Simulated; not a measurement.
**One crystal, many levels of theory: MoSi2N4/MoSi2N4 (MoSi2N4 type bilayer)**

Aim: the gap of MoSi2N4/MoSi2N4 (MoSi2N4 type bilayer) at several levels of theory on one structure, with the time that each takes.

Main program and level: unnamed code; density functionals, hybrids and G0W0, plane waves, PAW.

## (1) Set-up

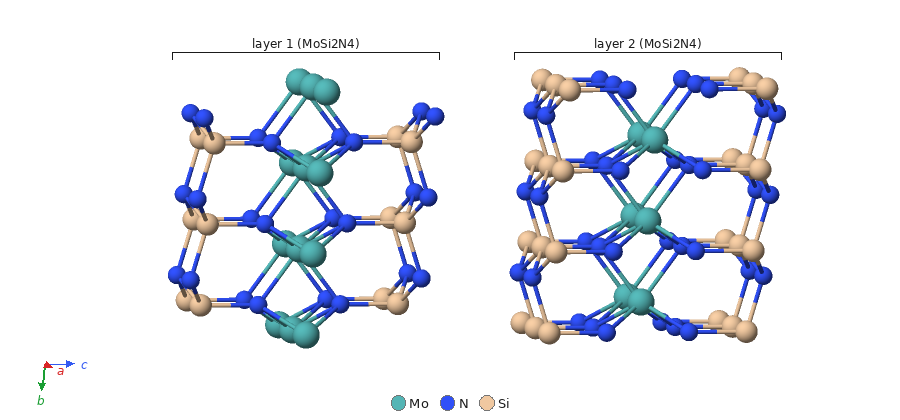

Start, viewed from the side, with the c axis across the page; molybdenum teal, nitrogen blue, silicon light orange. 2×3×1 cells are drawn. Bonds to atoms that aren't drawn are left out. Some periodic images of atoms are drawn too.

The cell holds 14 atoms: 2 Mo, 8 N and 4 Si. Its edges and angles: a = 2.893 Å, b = 2.893 Å, c = 57.900 Å, α = 90.0°, β = 90.0°, γ = 120.0°. Regions: layer 1 (MoSi2N4), 7 atoms (1 Mo, 4 N and 2 Si); layer 2 (MoSi2N4), 7 atoms (1 Mo, 4 N and 2 Si). Vacuum lies along c.

Structure file:

```cif
data_structure
_symmetry_space_group_name_H-M 'P 1'
_symmetry_Int_Tables_number 1
_cell_length_a 2.8930
_cell_length_b 2.8930
_cell_length_c 57.9000
_cell_angle_alpha 90.000
_cell_angle_beta 90.000
_cell_angle_gamma 120.000
_cell_volume 419.68
loop_
_atom_site_label
_atom_site_type_symbol
_atom_site_fract_x
_atom_site_fract_y
_atom_site_fract_z
_atom_site_occupancy
Mo1 Mo 0.00000 0.00000 0.41072 1
N2 N 0.33333 0.66667 0.43219 1
N3 N 0.33333 0.66667 0.38924 1
Si4 Si 0.33333 0.66667 0.46222 1
Si5 Si 0.33333 0.66667 0.35919 1
N6 N 0.66667 0.33333 0.47101 1
N7 N 0.66667 0.33333 0.35037 1
Mo8 Mo 0.33333 0.66667 0.58928 1
N9 N 0.00000 0.00000 0.61076 1
N10 N 0.00000 0.00000 0.56781 1
Si11 Si 0.00000 0.00000 0.64081 1
Si12 Si 0.00000 0.00000 0.53778 1
N13 N 0.66667 0.33333 0.64963 1
N14 N 0.66667 0.33333 0.52899 1
```

The structure was relaxed with PBE-D3(BJ). At the settings of the band run the largest force is still 0.13 eV/Å. The runs that relaxed it are not among those shown. The Coulomb interaction is cut off across the vacuum.

## (2) PBE on the 9×9×1 mesh

The cheap functional maps the bands first; the places of the edges decide which points the dearer methods must see.

This step: DFT, PBE, plane waves, PAW; PAW set soft_1.

The input, input.yaml:

```yaml
crystal:
  lattice:
    - [2.8930289679, 0.0, 0.0]
    - [-1.4465144839, 2.5054365801, 0.0]
    - [0.0, 0.0, 57.9]
  atoms:
    - { symbol: Mo, position: [0.0, 0.0, 0.4107182548] }
    - { symbol: "N", position: [0.3333333333, 0.6666666667, 0.4321850599] }
    - { symbol: "N", position: [0.3333333333, 0.6666666667, 0.3892432908] }
    - { symbol: Si, position: [0.3333333333, 0.6666666667, 0.4622225449] }
    - { symbol: Si, position: [0.3333333333, 0.6666666667, 0.3591929791] }
    - { symbol: "N", position: [0.6666666667, 0.3333333333, 0.4710100508] }
    - { symbol: "N", position: [0.6666666667, 0.3333333333, 0.3503666239] }
    - { symbol: Mo, position: [0.3333333333, 0.6666666667, 0.5892817452] }
    - { symbol: "N", position: [0.0, 0.0, 0.6107567092] }
    - { symbol: "N", position: [0.0, 0.0, 0.5678149401] }
    - { symbol: Si, position: [0.0, 0.0, 0.6408070209] }
    - { symbol: Si, position: [0.0, 0.0, 0.5377774551] }
    - { symbol: "N", position: [0.6666666667, 0.3333333333, 0.6496333761] }
    - { symbol: "N", position: [0.6666666667, 0.3333333333, 0.5289899492] }
  periodic: [true, true, false]
kpoints:
  mp_grid: { grid: [9, 9, 1] }
  band_path:
    path:
      - [0, 0, 0]
      - [0.5, 0, 0]
      - [0.3333333333333, 0.3333333333333, 0]
      - [0, 0, 0]
    npoints: 10
hamiltonian:
  xc: pbe
  pseudopotentials: { kind: paw, paw: { folder: soft_1 } }
scf:
  occupations: { method: fermi_dirac, width: 0.02 }
  n_extra_bands: 8
output:
  eigenvalues: true
  forces: true
  stress: true
  write_density: true
  write_potential: true
  elf: true
  volumetric_format: npy
```

Run with:

```console
dft run input.yaml --threads 8 --pin off --max-ram 17510MiB --backend cpu --events-out ev --progress --plain --runs-dir out
```

Numbers of over 12 decimals in the logs are rounded to 6 here.

The program printed:

```text
scf.n_extra_bands = 8 over 42 filled bands (N_el = 84.0): the run solves 50 bands
Engine: dft, aarch64-unknown-linux-gnu
Pseudopotentials: kind: paw
Pseudopotential: Mo, paw, valence charge 14, recommended cutoff 420 eV (normal), soft_1/Mo.paw
Pseudopotential: N, paw, valence charge 5, recommended cutoff 420 eV (normal), soft_1/N.paw
Pseudopotential: Si, paw, valence charge 4, recommended cutoff 420 eV (normal), soft_1/Si.paw
Functional definition: PBE
  parameter kappa = 0.804
  parameter beta = 0.066725
  exchange = pbe_x(kappa = kappa, mu = beta*pi^2/3)
  correlation = pbe_c(beta = beta)
Crystal: 14 atoms, lattice volume = 419.677 Å³
Basis set: ecut = 420 eV, 8173 PW (Γ), exchange–correlation on 40×40×800 points (8 copies of the dense FFT grid, shifted against one another)
Bands: 50, of which v1, the nominal top of the filled ones, is band 42 counted from 1 (41 counted from 0)
Symmetry: 12 space group operations
Space group: P-3m1 (ITA 164), of the structure as read, at distance tolerance 7.5e-5 Å
k-points: 12 of 81
Non-local potential: Mo, projectors of the file, l = 0: 3, l = 1: 2, l = 2: 2, l = 3: 1
Non-local potential: N, projectors of the file, l = 0: 2, l = 1: 2, l = 2: 1
Non-local potential: Si, projectors of the file, l = 0: 2, l = 1: 2, l = 2: 1
PAW form: soft (Blöchl's): semilocal exchange-correlation on the pseudo side does not see the compensation charge
PAW one-centre angular grid: Mo, 590 points (default); XC on 64 Gauss nodes
PAW one-centre angular grid: N, 110 points (default); XC on 64 Gauss nodes
PAW one-centre angular grid: Si, 110 points (default); XC on 64 Gauss nodes
Initial density: superposition of atomic densities (neutral atoms: chi_scale 0, normalization atom)
Initial wavefunctions: pseudopotential atomic-orbital guess
Functional: x = pbe(κ = 0.804, μ = 0.219515), c = pbe(β = 0.066725)
SCF iter   1: F=—  HF=-15559.695575 eV  |F-HF|=—  |Δ(HF+E_count)|=         —  Δρ=1.21e-1  dr2=7.32e1  ethr=3.10e-3  ⟨swp⟩=14.2  Hψ=4669  notcnv=0
preconditioner: auto → Resta (q_TF=auto, 2.087 Å⁻¹)  ε∞=2.3  [insulator: Δε(μ)=1.972 eV  Ē_g=12.978 eV  σ=0.020 eV  W_gap=1.00  n_scr=38 (ndim 8)  ℏωp=14.9 eV  f_vac=0.639  D(μ)=0.00/eV (n_scr^D=0)  ε∞_Penn≈2.3  vacuum switching on, ρ_ref=1.2e-2 e/Å³]
SCF iter   2: F=—  HF=-15544.291026 eV  |F-HF|=—  |Δ(HF+E_count)|=    1.54e1  Δρ=6.79e-2  dr2=2.85e1  ethr=3.10e-3  ⟨swp⟩=6.9  Hψ=2506  notcnv=0  defer=22
SCF iter   3: F=—  HF=-15540.629765 eV  |F-HF|=—  |Δ(HF+E_count)|=    3.66e0  Δρ=2.52e-2  dr2=2.73e0  ethr=3.10e-3  ⟨swp⟩=5.2  Hψ=1733  notcnv=0  defer=28
SCF iter   4: F=—  HF=-15540.155807 eV  |F-HF|=—  |Δ(HF+E_count)|=   4.74e-1  Δρ=1.09e-2  dr2=3.04e-1  ethr=3.10e-3  ⟨swp⟩=3.1  Hψ=906  notcnv=0  defer=30
SCF iter   5: F=—  HF=-15540.209411 eV  |F-HF|=—  |Δ(HF+E_count)|=   5.36e-2  Δρ=5.07e-3  dr2=1.49e-1  ethr=3.62e-4  ⟨swp⟩=3.6  Hψ=1337  notcnv=0  defer=30
SCF iter   6: F=—  HF=-15540.183816 eV  |F-HF|=—  |Δ(HF+E_count)|=   2.56e-2  Δρ=1.86e-3  dr2=1.78e-2  ethr=1.78e-4  ⟨swp⟩=3.4  Hψ=1137  notcnv=0  defer=30
SCF iter   7: F=—  HF=-15540.185442 eV  |F-HF|=—  |Δ(HF+E_count)|=   1.63e-3  Δρ=9.40e-4  dr2=1.83e-2  ethr=2.12e-5  ⟨swp⟩=3.9  Hψ=1623  notcnv=0  defer=30
SCF iter   8: F=—  HF=-15540.183453 eV  |F-HF|=—  |Δ(HF+E_count)|=   1.99e-3  Δρ=3.80e-4  dr2=4.83e-4  ethr=2.12e-5  ⟨swp⟩=4.3  Hψ=964  notcnv=0  defer=30
SCF iter   9: F=—  HF=-15540.183482 eV  |F-HF|=—  |Δ(HF+E_count)|=   2.93e-5  Δρ=1.40e-4  dr2=1.79e-4  ethr=5.75e-7  ⟨swp⟩=3.3  Hψ=1470  notcnv=0  defer=30
SCF iter  10: F=—  HF=-15540.183467 eV  |F-HF|=—  |Δ(HF+E_count)|=   1.47e-5  Δρ=4.81e-5  dr2=9.12e-6  ethr=2.13e-7  ⟨swp⟩=3.4  Hψ=1203  notcnv=0  defer=30
SCF iter  11: F=—  HF=-15540.183444 eV  |F-HF|=—  |Δ(HF+E_count)|=   2.36e-5  Δρ=2.71e-5  dr2=3.58e-6  ethr=1.09e-8  ⟨swp⟩=3.5  Hψ=1469  notcnv=0  defer=30
SCF iter  12: F=—  HF=-15540.183443 eV  |F-HF|=—  |Δ(HF+E_count)|=   5.03e-7  Δρ=1.17e-5  dr2=5.45e-7  ethr=4.26e-9  ⟨swp⟩=2.8  Hψ=1049  notcnv=0  defer=30
SCF iter  13: F=-15540.183443 eV  HF=-15540.183443 eV  |F-HF|=2.87e-8  |Δ(HF+E_count)|=   3.77e-8  Δρ=3.20e-6  dr2=4.27e-8  ethr=1.19e-10  ⟨swp⟩=31.9  Hψ=8505  notcnv=0
SCF 1 converged in 13 iterations: F = -15540.183443 eV  dr2 = 4.27e-8
[...]
NSCF: frozen V_eff on 31 k-points
WARN: The output density's exchange-correlation potential varies sharply where the density is thin. Do not read a vacuum level from v_tot or v_xc, or from such a field of the output density. On a cell that repeats whose density bears no net charge and no dipole along the vacuum's axis use v_es (v_loc + v_h of the components); under efield.dipole_correction with no amplitude use v_es + v_field, which holds any externa [...]
SCF converged after 13 iterations
Free energy (F): -15540.183443 eV
Harris-Foulkes:  -15540.183443 eV  (|F-HF|=2.87e-8)
Internal energy: -15540.183443 eV  (E = F + TS)
E sigma→0 (E₀):  -15540.183443 eV
Fermi energy:    -4.483666 eV
--- Per-component energies (eV) ---
  E_band       = -1629.436522
  E_kinetic    = 2075.249725
  E_local      = -708143.369799  (includes V_loc(G=0)·N_el)
  E_nonlocal   = 656.477888
  E_hartree    = 352758.348975
  E_xc         = -1064.068813
  E_vxc        = -1247.011088  (∫ρ·V_xc dr)
  E_paw        = -9494.513904  (= ΣΔE_a)
  E_vpaw       = -487.481232  (= ΣTr[D̂ρ^β])
  E_aug_tail   = 0.007247  (compensation charges beyond the density's cutoff)
  E_ewald      = 347671.685239
  E_smearing   = -0.000000  (= −TS)
  E_closure    = 0.000000  (closes the sum)
  Σ components = -15540.183443   (vs F -15540.183443, Δ=0.00e0)
--- Forces (eV/Å), atoms counted from 1 ---
  atom   1  Mo     0.00000000    -0.00000000    -0.01308354
  atom   2  N      0.00000000    -0.00000000     0.01107706
  atom   3  N      0.00000000    -0.00000000    -0.01831858
  atom   4  Si     0.00000000    -0.00000000     0.04529207
  atom   5  Si     0.00000000     0.00000000    -0.12978776
  atom   6  N     -0.00000000     0.00000000     0.02551685
  atom   7  N      0.00000000     0.00000000    -0.06780356
  atom   8  Mo    -0.00000000     0.00000000     0.01308354
  atom   9  N     -0.00000000     0.00000000     0.01831858
  atom  10  N     -0.00000000     0.00000000    -0.01107706
  atom  11  Si    -0.00000000     0.00000000     0.12978776
  atom  12  Si    -0.00000000     0.00000000    -0.04529207
  atom  13  N     -0.00000000    -0.00000000     0.06780356
  atom  14  N      0.00000000    -0.00000000    -0.02551685
  max |Σ_I F_I| component: 4.16e-17 eV/Å
--- 2D stress c σ (N/m, compression-positive) ---
        8.892815       0.000000       0.000000
        0.000000       8.892815       0.000000
        0.000000       0.000000       0.000000
  P = ½ c Tr σ = 8.8928 N/m
--- Band table (eV; the first three rows and the last of 12) ---
  k-point 0: bands = [... 38 lower, -7.8437, -7.5412, -5.4083, -5.3447, -2.5612, -2.5612, -2.5611, -2.5611, ... 4 higher]
  k-point 1: bands = [... 38 lower, -7.5778, -7.4159, -5.6444, -5.6164, -2.7568, -2.6972, -2.6024, -2.6021, ... 4 higher]
  k-point 2: bands = [... 38 lower, -7.7141, -7.5256, -6.3475, -6.3391, -2.6696, -2.6535, -2.6530, -2.6069, ... 4 higher]
  k-point 11: bands = [... 38 lower, -7.6647, -7.4881, -5.7112, -5.6869, -3.5957, -3.5957, -1.2826, -1.2826, ... 4 higher]
```

Elapsed: 7.2 s, on 8 threads of Arm Neoverse V2, shared host; peak memory 1.4 GiB; 52 s of CPU time.

Reading the cycles: dr2 is the Hartree energy of the density residual (eV), the measure of convergence; HF is the Harris–Foulkes estimate of the energy, which meets the free energy F at convergence.

This step gave:

- filled bands: 42
- gap: 1.749 eV
- valence top at: Γ
- conduction bottom at: K
- least direct gap: 2.091 eV
- cell height: 57.9 Å
- thickness between outer atoms: 17.33 Å
- ionisation potential (top face): 5.344 eV
- electron affinity (top face): 3.595 eV

The gap is indirect, with the least direct gap 0.34 eV higher.

## (3) PBE+SOC on the 9×9×1 mesh

The many-body steps leave out spin-orbit coupling, so its effect is taken from a two-component run, with twice the bands.

This step: DFT, PBE with spin-orbit coupling, plane waves, PAW; PAW set soft_1.

Edit input.yaml of step 2 so:

```diff
@@ -24,14 +24,13 @@
   band_path:
-    path:
-      - [0, 0, 0]
-      - [0.5, 0, 0]
-      - [0.3333333333333, 0.3333333333333, 0]
-      - [0, 0, 0]
-    npoints: 10
+    path: [[0.0, 0.0, 0.0], [0.5, 0.0, 0.0], [0.3333333333, 0.3333333333, 0.0]]
+    npoints: 1
 hamiltonian:
   xc: pbe
-  pseudopotentials: { kind: paw, paw: { folder: soft_1 } }
+  pseudopotentials: { kind: paw_fr, paw: { folder: soft_1 } }
 scf:
-  occupations: { method: fermi_dirac, width: 0.02 }
-  n_extra_bands: 8
+  occupations: { method: fixed }
+  n_extra_bands: 16
+magnetization:
+  noncollinear: true
+  spin_orbit: true
 output:
@@ -40,5 +39 @@
   stress: true
-  write_density: true
-  write_potential: true
-  elf: true
-  volumetric_format: npy
```

The program printed:

```text
[...]
non-collinear run that drives no moment, with spin-orbit: no starting moment large enough to seed its density (crystal.atoms[].spin), no starting occupations that ask for one, no magnetisation constraint and no magnetic field, so the semilocal B_xc is pinned to zero
Crystal: 14 atoms, lattice volume = 419.677 Å³
Basis set: ecut = 420 eV, 8173 PW (Γ), exchange–correlation on 40×40×800 points (8 copies of the dense FFT grid, shifted against one another)
Bands: 100, of which v1, the nominal top of the filled ones, is band 84 counted from 1 (83 counted from 0)
Symmetry: 12 space group operations + 12 with time reversal
[...]
k-points: 12 of 81
Projection manifold: j_resolved (fully-relativistic pseudo-atomic orbitals)
[...]
atom  10  N     -0.00000000     0.00000000    -0.01097444
  atom  11  Si    -0.00000000     0.00000000     0.12957687
  atom  12  Si    -0.00000000     0.00000000    -0.04509700
  atom  13  N      0.00000000     0.00000000     0.06771284
  atom  14  N      0.00000000    -0.00000000    -0.02542780
  max |Σ_I F_I| component: 6.94e-17 eV/Å
--- 2D stress c σ (N/m, compression-positive) ---
        8.881992       0.000000       0.000000
        0.000000       8.881992       0.000000
        0.000000       0.000000       0.000000
  P = ½ c Tr σ = 8.8820 N/m
--- Band table (eV; the first three rows and the last of 12) ---
  k-point 0: bands = [... 80 lower, -5.4079, -5.4079, -5.3444, -5.3444, -2.6102, -2.6102, -2.6101, -2.6101, ... 12 higher]
  k-point 1: bands = [... 80 lower, -5.6439, -5.6439, -5.6159, -5.6159, -2.7710, -2.7710, -2.7177, -2.7177, ... 12 higher]
  k-point 2: bands = [... 80 lower, -6.3464, -6.3464, -6.3381, -6.3381, -2.7081, -2.7081, -2.6814, -2.6814, ... 12 higher]
  k-point 11: bands = [... 80 lower, -5.7640, -5.7640, -5.6325, -5.6325, -3.5981, -3.5981, -3.5953, -3.5953, ... 12 higher]
[key lines of the parts left out:]
SCF converged after 12 iterations
Magnetization: |M| = 0.0000 μB,  M = (+0.0000, +0.0000, +0.0000) μB
Free energy (F): -15542.532755 eV
Fermi energy:    -5.344391 eV
```

Wall time 35 s (8 threads); peak memory 4.8 GiB; 4.5 min of CPU time.

This step gave:

```
gap                             : 1.746 eV
valence top at                  : Γ
conduction bottom at            : K
least direct gap                : 2.034 eV
cell height                     : 57.9 Å
thickness between outer atoms   : 17.33 Å
ionisation potential (top face) : 5.344 eV
electron affinity (top face)    : 3.598 eV
```

The gap is that of PBE.

(Continued in part 2 of 2.)

[Paths, hosts, dates, memory and timing lines, banners, echoed tables and standing remarks are left out of the program output.]

[Logs are printed without paths, hosts, clocks, repeated set-up lines and the standing remarks that a program may print on its own settings, such as how far it seeks lower states.]

[Runs of the session that timed out or met a known fault of the program may be left out.]

[Cells called generated may have been cut or substituted from an entry of the Crystallography Open Database or the Materials Project.]

[Hosts, paths, dates, database ids (printed as entryN), source tags and the programs' standing remarks are cut or masked in the printed files.]
